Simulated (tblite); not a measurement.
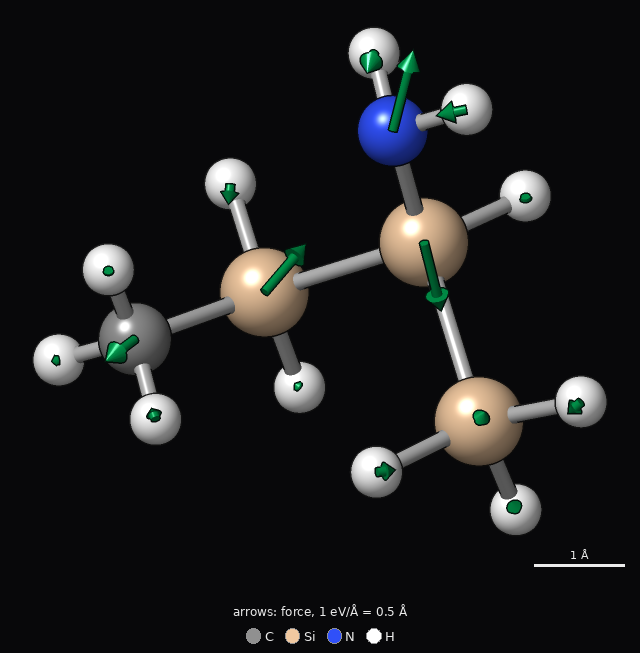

Starting geometry of CH₁₁NSi₃ with the computed forces as green arrows. Style: ball-and-stick. Shown at a tilt.

These are results of GFN2-xTB geometry optimisation, gas phase in tblite, not measurements. 

> What follows when this structure is relaxed?

It isn't relaxed: the largest force vector, on the N atom, is 1.99 eV/Å. The final displacements have little in common with the starting forces (cosine between the two patterns 0.20). The energy falls by 0.330 eV in 83 geometry steps. The largest move after the best rigid fit is that of an H atom, 0.39 Å. By element the largest moves are H 0.39 Å, Si 0.23 Å, N 0.19 Å, C 0.09 Å. Near-neighbour distances that change, for instance: C–Si 1.848 → 1.901 Å, N–Si 1.702 → 1.735 Å, H–Si 1.504 → 1.474 Å, H–N 1.032 → 1.007 Å. Bond angles that change, for instance: Si–Si–Si 104.7° → 118.6°, Si–N–H 109.6° → 119.2°, Si–Si–N 113.7° → 105.1°. The run took 0.45 s on 1 thread of Arm Neoverse V2 (shared host).
